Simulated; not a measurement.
# CuMoSe₂: single-point calculation (part 1 of 2)

System: CuMoSe₂ (4 atoms in the cell).
Method: DFT PBE+U, scalar-relativistic, plane waves, PAW, Ueff = 4 eV on Mo atom 2 d, spin-polarised.

The structure was built on a prototype by a generator; it need not be a known phase. It belongs to a series of runs on one base structure; here: natural orbitals of the symmetric run, filled by rank. Figures and captions count atoms from 1; the log counts them from 0 in places.

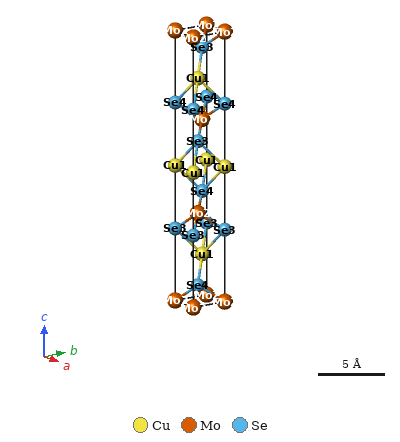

**Figure 1.** The structure (ball-and-stick view of the cell 3 times as large as that of the calculation, set on its symmetry axes, seen slightly off an axis; atoms are numbered from 1 in the order of the input). An atom can appear more than once, as a periodic image. Near neighbours in the periodic cell (some may lie outside the picture): Cu has 6 Se at 3.04 Å; Mo has 6 Se at 2.61 Å; Se has 3 Cu at 3.04 Å and 3 Mo at 2.61 Å.

**The input**
```yaml
crystal:
  lattice:
    - [1.91395814, 1.10502425, 6.9483984]
    - [-1.91395814, 1.10502425, 6.9483984]
    - [0.0, -2.21004849, 6.9483984]
  atoms:
    - { symbol: Cu, position: [0.5, 0.5, 0.5] }
    - { symbol: Mo, position: [0.0, 0.0, 0.0], spin: 3.0 }
    - { symbol: Se, position: [0.2667, 0.2667, 0.2667] }
    - { symbol: Se, position: [0.7333, 0.7333, 0.7333] }
basis:
  ecutwfc: 420
  ecutrho_ratio: 4
kpoints:
  mp_grid: { grid: [6, 6, 6] }
hamiltonian:
  xc: pbe
  hubbard:
    sites:
      - { site: 1, l: d, u_eff: 4.0, starting_ns: [{ spin: up, occupation_matrix: s1up }, { spin: down, occupation_matrix: s1down }] }
    occupation_matrices:
      s1up:
        matrix:
          - [0.97, 0.0, 0.0, 0.0, 0.0]
          - [0.0, 0.33865, 0.0, 0.0, 0.44853]
          - [0.0, 0.0, 0.33865, 0.44853, 0.0]
          - [0.0, 0.0, 0.44853, 0.65135, 0.0]
          - [0.0, 0.44853, 0.0, 0.0, 0.65135]
      s1down:
        matrix:
          - [0.02, 0.0, 0.0, 0.0, 0.0]
          - [0.0, 0.02, 0.0, 0.0, 0.0]
          - [0.0, 0.0, 0.02, 0.0, 0.0]
          - [0.0, 0.0, 0.0, 0.02, 0.0]
          - [0.0, 0.0, 0.0, 0.0, 0.02]
    ns_hold: { iters: 10 }
scf:
  occupations: { method: gaussian, width: 0.05 }
  lower_state_search: "off"
  max_iter: 150
output:
  forces: true
  stress: true
  eigenvalues: true
  populations: true
  hubbard: { sites: [{ site: 1, l: d }] }
  write_density: true
  write_potential: true
  elf: true
  volumetric_format: npy
magnetization:
  spin_polarized: true
```

Run on 2 threads of AMD EPYC (Zen 5), 16 GiB of memory available, shared host.

Command:
```bash
dft run input.yaml --threads 2 --pin off --max-ram 3072MiB --backend cpu --events-out ev --progress --plain --runs-dir out
```

**What the program printed**
```
basis.fft_grid_basis auto: the FFT boxes are laid along the combinations [[1, -1, 0], [0, 1, 0], [0, -1, 1]] of the cell's own vectors, 3.828, 7.291 and 3.828 Å long. The dense box has 27×50×27 points. Along the cell's own vectors, as sized, it would have 50×50×50, 3.43 times as many. Of the 12 symmetry operations that the crystal satisfies within crystal.symmetry.tolerance (time reversal apart; of a slab, those that keep its plane) the dense box along the cell's own vectors carries 12, and the one as laid loses 8 of those. basis.fft_grid_basis: typed keeps the cell's own vectors: state it where this run's energies or levels are differenced outside the engine with another run's, or held beside a run that keeps those vectors. Those combinations have planes normal to reciprocal vector 3, as the cell's own vectors have. Each planar average written beside output.write_density, output.write_potential has a row for each plane of the box: 27. The volumetric files lie along those combinations, not along the cell's own vectors: a cube or XSF file states them, and fields.json those of NumPy files.
Cu: projections on atomic orbitals take those of the free atom [Ne] 3s2 3p6 3d10 4s1, of charge +0.00 (hamiltonian.pseudopotentials.projection_atoms); the dataset's partial waves leave at most 2.0e-6 of an orbital's norm unspanned inside its sphere
Mo: projections on atomic orbitals take those of the free atom [Ar 3d10] 4s2 4p6 4d5 5s1, of charge +0.00 (hamiltonian.pseudopotentials.projection_atoms); the dataset's partial waves leave at most 6.0e-6 of an orbital's norm unspanned inside its sphere
Se: projections on atomic orbitals take those of the free atom [Ar] 3d10 4s2 4p4, of charge +0.00 (hamiltonian.pseudopotentials.projection_atoms); the dataset's partial waves leave at most 2.3e-6 of an orbital's norm unspanned inside its sphere
Engine: dft, x86_64-unknown-linux-gnu
Pseudopotentials: kind: paw
Pseudopotential: Cu, paw, valence charge 19, recommended cutoff 420 eV (normal), Cu.paw
Pseudopotential: Mo, paw, valence charge 14, recommended cutoff 420 eV (normal), Mo.paw
Pseudopotential: Se, paw, valence charge 16, recommended cutoff 420 eV (normal), Se.paw
Functional definition: PBE
  parameter kappa = 0.804
  parameter beta = 0.06672455060314922
  exchange = pbe_x(kappa = kappa, mu = beta*pi^2/3)
  correlation = pbe_c(beta = beta)
Crystal: 4 atoms, lattice volume = 88.174 Å³
Basis set: ecut = 420 eV, 1733 PW (Γ), FFT grids on a1−a2, a2, −a2+a3, exchange–correlation on 54×100×54 points (8 copies of the dense FFT grid, shifted against one another)
Bands: 41, of which v1, the nominal top of the filled ones, is band 33 counted from 1 (32 counted from 0)
Symmetry: 12 space group operations
Space group: R-3m (ITA 166), of the structure as read, at distance tolerance 4.5e-5 Å
Magnetic group: BNS 166.97 (UNI 1327), of the structure as read, at distance tolerance 4.5e-5 Å
k-points: 32 of 216
Non-local potential: Cu, projectors of the file, l = 0: 3, l = 1: 2, l = 2: 3, l = 3: 1
Non-local potential: Mo, projectors of the file, l = 0: 3, l = 1: 2, l = 2: 2, l = 3: 1
Non-local potential: Se, projectors of the file, l = 0: 2, l = 1: 2, l = 2: 3, l = 3: 1
PAW form: soft (Blöchl's): semilocal exchange-correlation on the pseudo side does not see the compensation charge
PAW one-centre angular grid: Cu, 590 points (default); XC on 64 Gauss nodes
PAW one-centre angular grid: Mo, 590 points (default); XC on 64 Gauss nodes
PAW one-centre angular grid: Se, 590 points (default); XC on 64 Gauss nodes
Initial density: superposition of atomic densities (chi_scale 0.1, normalization cell, long waves kept (reshape's long-wave potential 0.24 eV rms))
Starting moments: Σ|m| = 3 μB on 1 of 4 sites
Initial wavefunctions: pseudopotential atomic-orbital guess
Functional: x = pbe(κ = 0.804, μ = 0.2195149727645171), c = pbe(β = 0.06672455060314922)
```

The run behind this (4 atoms in its input) took 7.3 s of wall time on 2 threads of AMD EPYC 9R45 (Zen 5). The machine was shared with other jobs. The program was a development build.
